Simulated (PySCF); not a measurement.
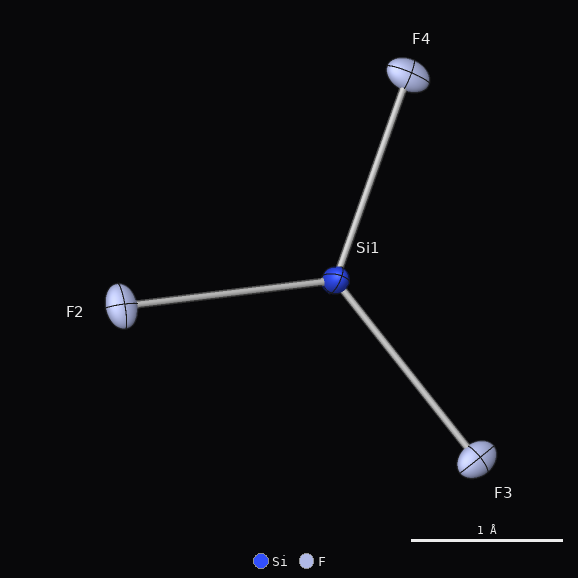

Displacement ellipsoids at the 50 % level, enlarged 2 times, from the internal vibrations of the free molecule (harmonic, no overall translation or rotation; no half-axis is drawn under 0.075 Å). State: charge +1, singlet. Vibrations computed with RKS-based PBE0, Si def2-TZVP, F def2-TZVP; non-relativistic; density fitting (PySCF 2.14.0). Temperature: 400 K.

**Which atom moves most?**

F2, F3, F4, with U_eq = 0.0015 Å².

Give the displacement parameters, one line for each set of equivalent atoms.

```json
{"atom": "Si1", "U_eq (Å²)": "0.0013", "rms amplitudes (Å)": "0.029, 0.029, 0.046"}
{"atom": "F2, F3, F4", "U_eq (Å²)": "0.0015", "rms amplitudes (Å)": "0.023, 0.036, 0.051"}
```

Run time: the PySCF run behind this (4 atoms in its input) needed 63 s (wall time) on 4 threads (processor not recorded).
